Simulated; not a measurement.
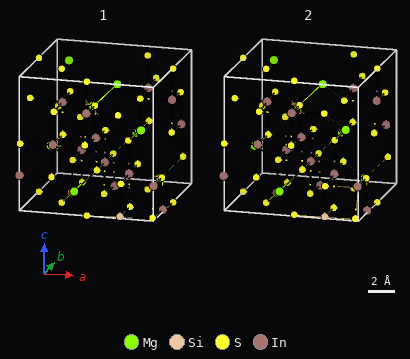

Two geometries of a defect cell of composition Mg8Si2S32In14, drawn at one scale. One is the start of a relaxation, the other its converged end. A ball-and-stick model of the cell of the calculation (origin shifted), seen from a free direction.

Computed with DFT, PBEsol, PAW, plane waves. Settings: plane-wave cutoff 420 eV; k-point mesh 1 × 1 × 1; mesh shifted by (0.25, 0.25, 0.25); no spin polarisation; atoms relaxed in a fixed cell; force threshold 0.03 eV/Å; at most 80 steps.

**Which geometry has the lower energy?**

Structure 2 is the relaxed one. The largest move is that of an S atom, 0.24 Å along [2 1 1]. Largest moves by element: S 0.24 Å, In 0.12 Å, Mg 0.07 Å, Si 0.03 Å. The cell stays as it was. Among the contacts that change: S–Si 2.642 → 2.435 Å, S–Si 2.635 → 2.450 Å, S–Si 2.611 → 2.438 Å, S–Si 2.579 → 2.445 Å. Bond angles that change, for instance: S–In–S 91.9° → 100.5°, S–In–S 87.4° → 79.4°, S–In–S 92.7° → 100.5°. Over 3 geometry steps the energy falls by 1.154 eV per cell of the calculation. The largest force component goes from 0.99 to 0.021 eV/Å.

The PBEsol relaxation behind this (56 atoms in its input) needed 9.4 s on one NVIDIA GB300 GPU, with 8 threads of Arm Neoverse V2. The command was `dft run in.yaml --threads 8 --pin off --max-ram 118750MiB --runs-dir r --events-out ev --progress --plain --backend cuda --devices 0,`. The host was shared with other jobs. The program was a development build.
